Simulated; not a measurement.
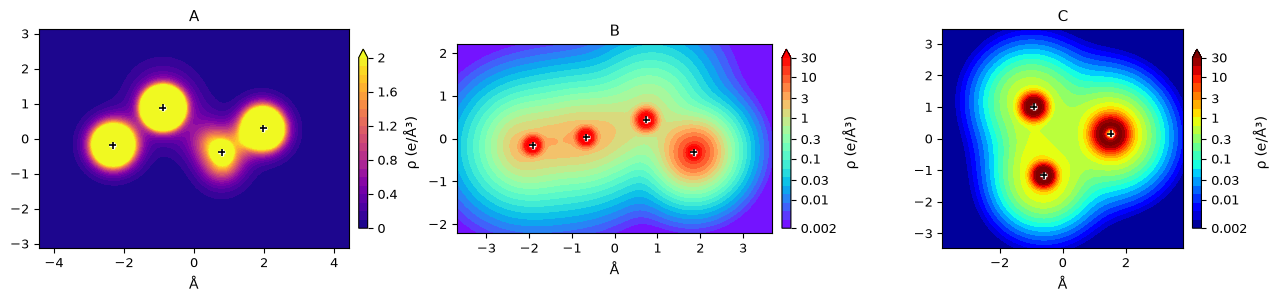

The electron density of 3 systems, each on a plane through atoms (crosses mark nuclei in the plane).

The calculation used isolated molecule in a Gaussian basis; Kohn-Sham density functional theory, functional PBE0.

System 1: CH$_{2}$F$_{2}$Ga (SMILES F[CH2][Ga][F]) (doublet), the plane of atoms F2, C1 and Ga4. Geometry: B3LYP-D3(BJ)/def2-SVP.

```xyz
6

C     0.7939   -0.6361    0.0053
F    -0.4041   -0.9114    0.5948
F     2.5243    1.4943   -1.4759
Ga    0.9060    1.3248   -0.7486
H     1.6207   -0.7186    0.7323
H     0.9677   -1.2946   -0.8637
```

System 2: C$_{2}$BF (SMILES [C-]#C[B]F) (charge −1, doublet), the molecular plane. Geometry: PBE0-D3(BJ)/def2-SVPD.

```xyz
4

C    -0.7581    0.6325   -0.5361
C    -0.7802    0.9715   -1.7543
B    -0.8590    0.3793    0.8976
F    -0.2221   -0.5466    1.6560
```

System 3: PSiTe (doublet), the molecular plane. Geometry: B3LYP-D3(BJ)/def2-SVP; core potentials replace the inner electrons of Te.

```yaml
atoms:
  - { symbol: P, position_ang: [-1.7277, -1.7222, -3.1846] }
  - { symbol: Si, position_ang: [-1.5022, -0.0402, -1.7838] }
  - { symbol: Te, position_ang: [-1.7195, -2.4112, -0.7901] }
```

> Which map belongs to which system?

Panel A is system 1, CH$_{2}$F$_{2}$Ga: the plane holds C, F and Ga. C–F (1.36 Å): the density is about 2.2 e/Å³ at the midpoint, with its minimum of 1.7 e/Å³ about 0.5 Å from C. Panel B is system 2, C$_{2}$BF: the plane holds C, B and F. C–C (1.26 Å): the density is about 2.7 e/Å³ at the midpoint. Panel C is system 3, PSiTe: the plane holds P, Si and Te. Si–P (2.20 Å): ρ is about 0.73 e/Å³ halfway, with its minimum of 0.65 e/Å³ about 0.8 Å from Si.

Run times: 3 timed runs behind this (inputs of 3 to 6 atoms) took 12 to 32 s of wall time each, on one thread of AMD EPYC (Zen 3). Launch command: `dft run input.yaml --threads 1 --pin off --max-ram 2610MiB --events-out events.jsonl --progress --plain --runs-dir runs`. The hosts were shared, and the program was a development build.
